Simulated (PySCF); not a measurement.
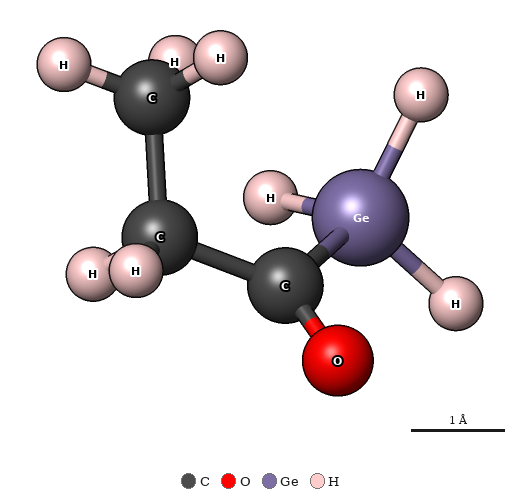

*The input geometry (ball-and-stick view, seen at a tilt). Sticks mark near contacts.*

## Run report: C₃H₈GeO, geometry relaxation

The run: geometry relaxation of C₃H₈GeO. Method and program: PBE0-D3(BJ)/def2-SVP geometry optimisation, gas phase (PySCF 2.14.0).

It belongs to a series of runs on one base structure; here: Si replaced by Ge.

The input:
```
{"job": {"xc": "PBE0", "basis": "def2-SVP", "d3": "d3bj", "grid": 1, "shake": 0.01, "kind": "geom"}, "charge": 0, "multiplicity": 1}
C      1.464410     0.185050     0.621150
C      0.847440    -0.877290    -0.277560
C     -0.383380    -0.383010    -1.018230
O     -0.501310    -0.548840    -2.192020
Ge    -1.785550     0.571230     0.027920
H      2.303030    -0.167530     1.153880
H      1.770430     1.061420     0.020180
H      0.721500     0.556320     1.340400
H      1.588530    -1.233800    -0.974040
H      0.519550    -1.717060     0.351210
H     -1.450690     2.014290     0.280990
H     -3.050200     0.537160    -0.728800
H     -2.037930    -0.014810     1.384590
```

The first line tells a small driver script what to run in PySCF; the rest is the geometry in Å.

Launched with:
```bash
OMP_NUM_THREADS=1 python <driver script> task.json out
```

What the program printed:
```
step   0  E = -2270.44689488  max force = 0.029970
step   1  E = -2270.45284575  max force = 0.008140
step   2  E = -2270.45329186  max force = 0.001661
step   3  E = -2270.45326851  max force = 0.002460
step   4  E = -2270.45333173  max force = 0.000945
step   5  E = -2270.45334786  max force = 0.000243
step   6  E = -2270.45336385  max force = 0.000396
step   7  E = -2270.45338454  max force = 0.000643
step   8  E = -2270.45341036  max force = 0.000599
step   9  E = -2270.45342917  max force = 0.000297
step  10  E = -2270.45343541  max force = 0.000211
optimisation converged
```

Trajectory as extended XYZ (Å, eV, eV/Å), 11 frames, from step=0 to step=10:
```
13
Properties=species:S:1:pos:R:3:forces:R:3 step=0 energy=-61782.00689
C     1.4644    0.1850    0.6211   -1.5411   0.9931  -1.0691
C     0.8474   -0.8773   -0.2776   -0.3427   0.5022   0.8270
C    -0.3834   -0.3830   -1.0182    1.0080  -0.2164   0.8903
O    -0.5013   -0.5488   -2.1920   -0.4547  -0.0205  -1.1940
Ge   -1.7855    0.5712    0.0279    0.3154   0.0212   0.0726
H     2.3030   -0.1675    1.1539    1.3228  -0.6372   0.8505
H     1.7704    1.0614    0.0202    0.0744  -0.1238   0.1003
H     0.7215    0.5563    1.3404    0.0370   0.0267   0.2316
H     1.5885   -1.2338   -0.9740    0.3041  -0.3972  -0.7315
H     0.5195   -1.7171    0.3512   -0.0491  -0.2521   0.0422
H    -1.4507    2.0143    0.2810    0.3378   0.6716  -0.0048
H    -3.0502    0.5372   -0.7288   -1.0087  -0.0986  -0.7290
H    -2.0379   -0.0148    1.3846   -0.0033  -0.4690   0.7138
13
Properties=species:S:1:pos:R:3:forces:R:3 step=1 energy=-61782.16883
C     1.4706    0.7463    0.3219    0.4186  -0.1216   0.2776
C     0.8906   -0.3372   -0.5715    0.0987  -0.1032  -0.1439
C    -0.3079    0.1324   -1.3607   -0.1969   0.0166  -0.2884
O    -0.4149   -0.0196   -2.5540    0.0613   0.0244   0.3083
Ge   -1.7969    1.0820   -0.3678   -0.1577   0.0513   0.1015
H     2.3474    0.3675    0.8891   -0.2928   0.0954  -0.1990
H     1.8083    1.6119   -0.2638    0.0082   0.0624  -0.0479
H     0.7435    1.1062    1.0644   -0.0532   0.0157   0.0355
H     1.6342   -0.7223   -1.2941   -0.1065   0.0543   0.0885
H     0.5559   -1.1918    0.0448   -0.0193   0.0031  -0.0031
H    -1.3986    2.5690   -0.1558   -0.0709  -0.1992  -0.0406
H    -3.0978    1.0097   -1.2131    0.2859  -0.0150   0.1516
H    -2.0271    0.4427    1.0364    0.0246   0.1157  -0.2400
13
Properties=species:S:1:pos:R:3:forces:R:3 step=2 energy=-61782.18096
C     1.4914    0.7424    0.3271    0.0805  -0.0249   0.0598
C     0.8879   -0.3298   -0.5704    0.0118   0.0150   0.0504
C    -0.3172    0.1439   -1.3502    0.0627  -0.0391  -0.0547
O    -0.4134   -0.0170   -2.5402   -0.0854   0.0462  -0.0110
Ge   -1.8101    1.0843   -0.3675   -0.0016  -0.0008   0.0141
H     2.3626    0.3482    0.8735   -0.0467   0.0108  -0.0354
H     1.8310    1.6119   -0.2564   -0.0158  -0.0042  -0.0053
H     0.7748    1.1024    1.0825   -0.0130   0.0036  -0.0086
H     1.6178   -0.7147   -1.3007   -0.0181   0.0086   0.0040
H     0.5517   -1.1858    0.0431   -0.0016   0.0010   0.0142
H    -1.4400    2.5672   -0.1726    0.0026  -0.0025  -0.0105
H    -3.0837    0.9821   -1.2177    0.0186  -0.0196  -0.0072
H    -2.0455    0.4619    1.0253    0.0061   0.0060  -0.0096
13
Properties=species:S:1:pos:R:3:forces:R:3 step=3 energy=-61782.18033
C     1.4901    0.7428    0.3313   -0.0520   0.0311  -0.0382
C     0.8865   -0.3270   -0.5701    0.0038  -0.0232  -0.1058
C    -0.3158    0.1454   -1.3579   -0.0994   0.0723   0.1258
O    -0.4368   -0.0056   -2.5465    0.1265  -0.0512  -0.0014
Ge   -1.8010    1.0817   -0.3667    0.0089   0.0063   0.0071
H     2.3552    0.3449    0.8781    0.0341  -0.0230   0.0176
H     1.8326    1.6119   -0.2515   -0.0093  -0.0093   0.0087
H     0.7696    1.1039    1.0831    0.0053  -0.0014  -0.0149
H     1.6168   -0.7136   -1.2972    0.0442  -0.0222  -0.0088
H     0.5459   -1.1813    0.0438   -0.0110   0.0036  -0.0118
H    -1.4389    2.5657   -0.1851    0.0058   0.0411   0.0008
H    -3.0716    0.9626   -1.2123   -0.0486  -0.0132  -0.0329
H    -2.0253    0.4656    1.0268   -0.0083  -0.0108   0.0538
13
Properties=species:S:1:pos:R:3:forces:R:3 step=4 energy=-61782.18205
C     1.4930    0.7414    0.3303   -0.0194   0.0106  -0.0104
C     0.8876   -0.3271   -0.5706   -0.0008  -0.0102  -0.0344
C    -0.3168    0.1473   -1.3527   -0.0103   0.0102   0.0486
O    -0.4277   -0.0085   -2.5419    0.0268  -0.0030  -0.0122
Ge   -1.8063    1.0837   -0.3659    0.0065   0.0029   0.0016
H     2.3603    0.3427    0.8744    0.0163  -0.0084   0.0087
H     1.8333    1.6113   -0.2520   -0.0048  -0.0021   0.0029
H     0.7744    1.1010    1.0844    0.0008   0.0014  -0.0072
H     1.6165   -0.7126   -1.3004    0.0145  -0.0082  -0.0026
H     0.5487   -1.1825    0.0425   -0.0054   0.0009  -0.0029
H    -1.4459    2.5693   -0.1854    0.0034   0.0212  -0.0030
H    -3.0755    0.9618   -1.2159   -0.0259  -0.0114  -0.0183
H    -2.0342    0.4692    1.0290   -0.0018  -0.0038   0.0290
13
Properties=species:S:1:pos:R:3:forces:R:3 step=5 energy=-61782.18249
C     1.4940    0.7397    0.3309   -0.0072   0.0009  -0.0033
C     0.8890   -0.3270   -0.5722   -0.0041  -0.0067  -0.0047
C    -0.3166    0.1490   -1.3508    0.0113  -0.0061   0.0122
O    -0.4257   -0.0066   -2.5403   -0.0023   0.0125  -0.0072
Ge   -1.8081    1.0849   -0.3648   -0.0005  -0.0005   0.0003
H     2.3620    0.3402    0.8741    0.0057  -0.0005   0.0038
H     1.8331    1.6112   -0.2495    0.0001   0.0005  -0.0003
H     0.7750    1.0973    1.0853    0.0002   0.0011  -0.0013
H     1.6179   -0.7112   -1.3033    0.0011  -0.0005   0.0002
H     0.5502   -1.1838    0.0391   -0.0006  -0.0007   0.0002
H    -1.4533    2.5743   -0.1945   -0.0013   0.0017  -0.0060
H    -3.0785    0.9511   -1.2140   -0.0038  -0.0068   0.0001
H    -2.0318    0.4780    1.0358    0.0015   0.0052   0.0059
13
Properties=species:S:1:pos:R:3:forces:R:3 step=6 energy=-61782.18292
C     1.4947    0.7368    0.3326   -0.0011  -0.0034  -0.0019
C     0.8910   -0.3266   -0.5751   -0.0079  -0.0063   0.0195
C    -0.3159    0.1518   -1.3493    0.0179  -0.0127  -0.0132
O    -0.4255   -0.0008   -2.5393   -0.0158   0.0204  -0.0034
Ge   -1.8093    1.0860   -0.3629   -0.0031  -0.0063  -0.0021
H     2.3631    0.3360    0.8748   -0.0011   0.0049   0.0011
H     1.8325    1.6112   -0.2441    0.0050   0.0016  -0.0024
H     0.7743    1.0907    1.0874    0.0008   0.0003   0.0038
H     1.6201   -0.7078   -1.3077   -0.0076   0.0048   0.0006
H     0.5523   -1.1860    0.0329    0.0043  -0.0018   0.0015
H    -1.4662    2.5811   -0.2152   -0.0036  -0.0098  -0.0079
H    -3.0824    0.9283   -1.2060    0.0088  -0.0014   0.0134
H    -2.0215    0.4962    1.0477    0.0034   0.0097  -0.0091
13
Properties=species:S:1:pos:R:3:forces:R:3 step=7 energy=-61782.18349
C     1.4949    0.7332    0.3352    0.0033  -0.0041  -0.0015
C     0.8932   -0.3260   -0.5788   -0.0092  -0.0073   0.0331
C    -0.3149    0.1554   -1.3485    0.0108  -0.0108  -0.0283
O    -0.4265    0.0087   -2.5391   -0.0145   0.0206   0.0019
Ge   -1.8100    1.0863   -0.3607   -0.0029  -0.0111  -0.0029
H     2.3635    0.3310    0.8763   -0.0063   0.0070  -0.0018
H     1.8316    1.6112   -0.2365    0.0072   0.0011  -0.0034
H     0.7730    1.0820    1.0909    0.0015  -0.0006   0.0059
H     1.6228   -0.7023   -1.3136   -0.0109   0.0071   0.0000
H     0.5553   -1.1892    0.0243    0.0075  -0.0013   0.0019
H    -1.4843    2.5885   -0.2476   -0.0041  -0.0137  -0.0084
H    -3.0879    0.8946   -1.1901    0.0133   0.0034   0.0195
H    -2.0034    0.5236    1.0640    0.0042   0.0096  -0.0160
13
Properties=species:S:1:pos:R:3:forces:R:3 step=8 energy=-61782.18419
C     1.4948    0.7287    0.3384    0.0061  -0.0004  -0.0009
C     0.8951   -0.3252   -0.5830   -0.0078  -0.0088   0.0308
C    -0.3139    0.1600   -1.3481   -0.0036  -0.0034  -0.0284
O    -0.4278    0.0233   -2.5398   -0.0020   0.0136   0.0053
Ge   -1.8104    1.0855   -0.3579   -0.0009  -0.0111  -0.0012
H     2.3636    0.3246    0.8779   -0.0076   0.0050  -0.0037
H     1.8311    1.6108   -0.2274    0.0058  -0.0005  -0.0029
H     0.7717    1.0716    1.0956    0.0019  -0.0007   0.0041
H     1.6251   -0.6945   -1.3208   -0.0084   0.0050  -0.0012
H     0.5590   -1.1937    0.0137    0.0071   0.0005   0.0022
H    -1.5093    2.5953   -0.2947   -0.0029  -0.0095  -0.0069
H    -3.0961    0.8481   -1.1628    0.0085   0.0058   0.0157
H    -1.9755    0.5623    1.0849    0.0038   0.0046  -0.0130
13
Properties=species:S:1:pos:R:3:forces:R:3 step=9 energy=-61782.18470
C     1.4957    0.7236    0.3414    0.0060   0.0042  -0.0004
C     0.8959   -0.3245   -0.5866   -0.0046  -0.0086   0.0141
C    -0.3132    0.1663   -1.3481   -0.0113   0.0033  -0.0153
O    -0.4270    0.0438   -2.5413    0.0100   0.0042   0.0050
Ge   -1.8117    1.0837   -0.3549    0.0002  -0.0052   0.0015
H     2.3640    0.3161    0.8789   -0.0040   0.0003  -0.0031
H     1.8334    1.6086   -0.2191    0.0018  -0.0014  -0.0016
H     0.7728    1.0622    1.1008    0.0013   0.0001   0.0000
H     1.6256   -0.6866   -1.3280   -0.0027  -0.0007  -0.0017
H     0.5618   -1.1982    0.0034    0.0031   0.0034   0.0038
H    -1.5430    2.6002   -0.3541   -0.0013  -0.0013  -0.0037
H    -3.1070    0.7913   -1.1245   -0.0008   0.0039   0.0055
H    -1.9399    0.6103    1.1080    0.0025  -0.0022  -0.0040
13
Properties=species:S:1:pos:R:3:forces:R:3 step=10 energy=-61782.18487
C     1.4975    0.7231    0.3410    0.0040   0.0046  -0.0017
C     0.8946   -0.3246   -0.5856   -0.0025  -0.0069   0.0016
C    -0.3131    0.1687   -1.3481   -0.0090   0.0012  -0.0037
O    -0.4244    0.0509   -2.5420    0.0109   0.0028   0.0014
Ge   -1.8133    1.0825   -0.3547    0.0003  -0.0020   0.0021
H     2.3648    0.3136    0.8784   -0.0013  -0.0010  -0.0014
H     1.8379    1.6062   -0.2209   -0.0002  -0.0012  -0.0008
H     0.7761    1.0647    1.1004   -0.0003   0.0010  -0.0010
H     1.6234   -0.6879   -1.3274   -0.0008  -0.0032  -0.0007
H     0.5596   -1.1975    0.0048    0.0001   0.0046   0.0047
H    -1.5524    2.6001   -0.3661   -0.0007   0.0017  -0.0017
H    -3.1110    0.7793   -1.1153   -0.0024   0.0011   0.0008
H    -1.9324    0.6178    1.1115    0.0020  -0.0026   0.0006
```

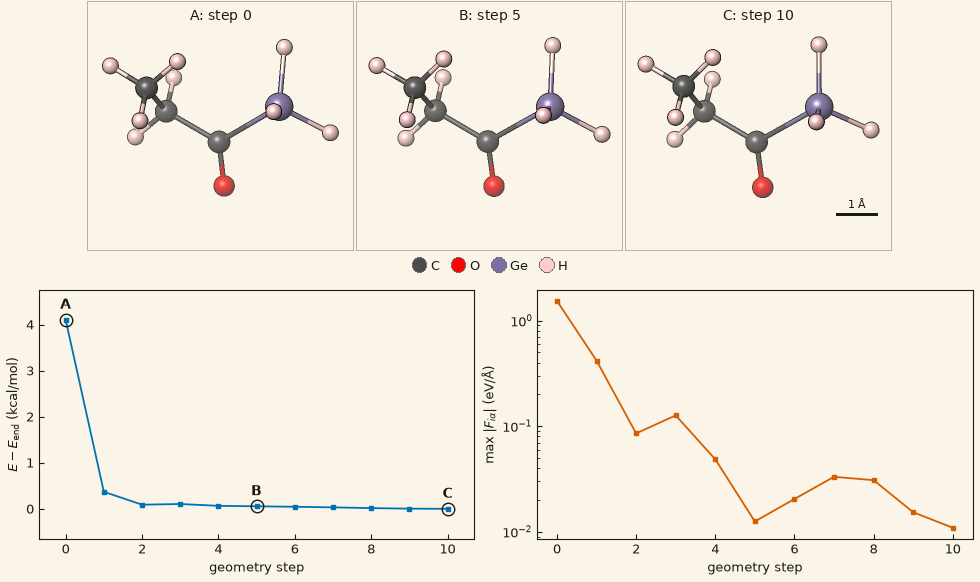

*Frames of the relaxation (ball-and-stick view, seen at a tilt) above the curves, on which the letters mark them (steps are counted from 0).*

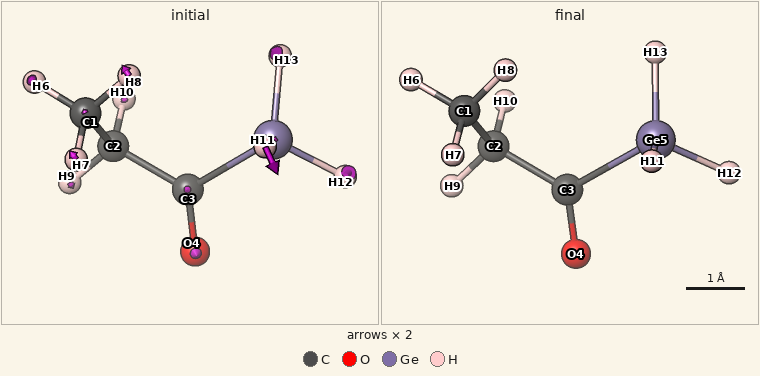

*Before (left) and after (right) the relaxation, at one scale (ball-and-stick view, seen at a tilt). The pink arrows give the displacements, magnified 2 times.*

After 10 geometry steps the energy has fallen by 4.10 kcal/mol. Largest force component: 1.5 eV/Å at the start, 0.011 eV/Å at the end. The atom that moves furthest after the best rigid fit is H11 (0.28 Å). By element the largest moves are H 0.28 Å, O 0.12 Å, C 0.05 Å, Ge 0.05 Å. Among the contacts that change: Ge5–H12 1.474 → 1.534 Å, C1–H6 1.054 → 1.099 Å, Ge5–H11 1.503 → 1.540 Å, C3–Ge5 1.993 → 2.018 Å. Among the angles that change: C3–Ge5–H11 113.0° → 108.5°, H11–Ge5–H13 105.1° → 108.5°, O4–C3–Ge5 120.9° → 117.6°. (Atoms are counted from 1 in the order of the input.)

Key numbers:

```csv
quantity,value
outcome,converged
total energy,−2270.453435 hartree
dipole moment,2.48 D
point group,C1
hardware,"1 CPU thread, shared host"
wall time,79 s
peak memory,0.54 GiB
```

Hardware used: one thread of Arm Neoverse V1. The machine was shared with other jobs.
